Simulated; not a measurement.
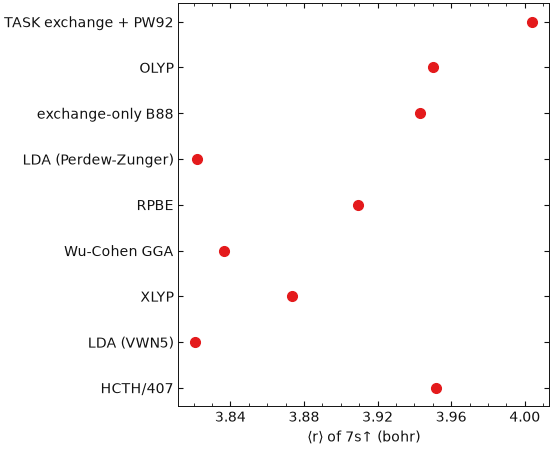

System: the neutral einsteinium atom, configuration [Rn] 5f11 7s2 (high spin). All runs are scalar-relativistic, spin-polarised and spherical, computed with the in-house radial solver. The plot shows the mean radius (bohr) of the 7s up orbital by 9 methods.

Q: Rank the methods.

A: The most compact is LDA (VWN5) (3.821) and the most diffuse TASK exchange + PW92 (4.004), a spread of 4.7 %. In order (bohr): LDA (VWN5) (3.821), LDA (Perdew-Zunger) (3.822), Wu-Cohen GGA (3.837), XLYP (3.873), RPBE (3.909), exchange-only B88 (3.943), OLYP (3.950), HCTH/407 (3.952), TASK exchange + PW92 (4.004).

Time and hardware: 9 timed runs behind this took 0.38 to 0.43 s of wall time each (median 0.39 s), on one thread (processor not recorded).
